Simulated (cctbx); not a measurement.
# Structure factors of BaTiO₃: free atoms against the crystal

BaTiO₃ (space group P4mm, No. 99); a = 3.999 Å and c = 4.208 Å. Static structure factors of the conventional cell, from a density by PBE in GPAW (a 550 eV cutoff and 5 × 5 × 5 k-points), are set against those of free spherical atoms at the same places. The cell and the atoms were relaxed with PBE first. The right panel gives the relative changes of the structure factors for X-rays and for electrons, without the weakest reflections.

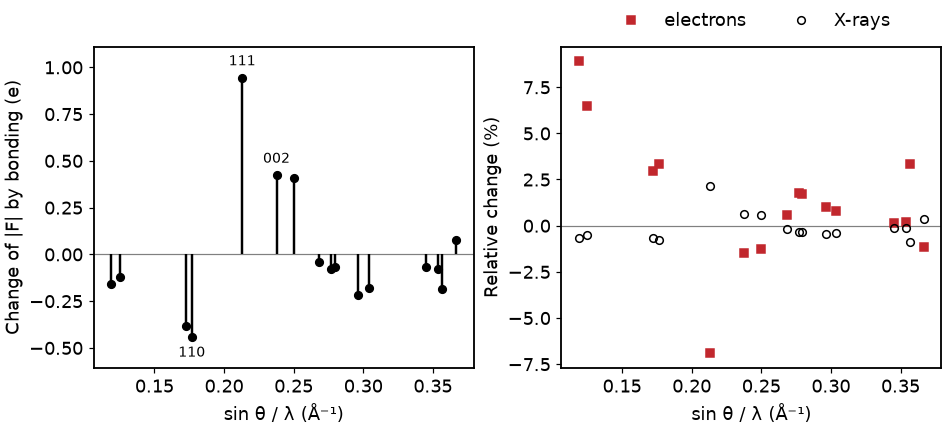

Among the reflections shown the largest change is on 111: |F| goes from 44.23 to 45.17 e, a change of +2.1 %. Electrons feel the nuclei and the electrons together, and at low angles the two nearly cancel, so the same change of density weighs more: for electrons the structure factor of 001 changes by 8.9 %, for X-rays by −0.7 %.

| reflection | d (Å) | free atoms (e) | crystal (e) | change (e) |
| --- | --- | --- | --- | --- |
| 001 | 4.207 | 24.31 | 24.15 | −0.159 |
| 100 | 3.999 | 24.17 | 24.05 | −0.119 |
| 101 | 2.899 | 57.51 | 57.13 | −0.384 |
| 110 | 2.828 | 56.84 | 56.40 | −0.442 |
| 111 | 2.347 | 44.23 | 45.17 | 0.944 |
| 002 | 2.104 | 70.10 | 70.52 | 0.423 |
| 200 | 2.000 | 70.35 | 70.76 | 0.407 |
| 102 | 1.862 | 23.05 | 23.01 | −0.040 |

Values given without a source come from calculations.

Wall times in the study that this comes from, which may hold more runs than are used here (BaTiO3), on shared hosts:

| program | run | level | atoms | k-mesh | cutoff | hardware | wall time |
| --- | --- | --- | --- | --- | --- | --- | --- |
| GPAW | SCF and density | PBE | 5 | 5×5×5 | 550 eV | 4 MPI ranks of Arm Neoverse V1 | 11 s |
| cctbx | structure factors | – | – | – | – | 1 thread of Arm Neoverse V1 | 0.27 s |

Each time is that of one step. Some steps read the files of earlier runs, which need not all be listed here.
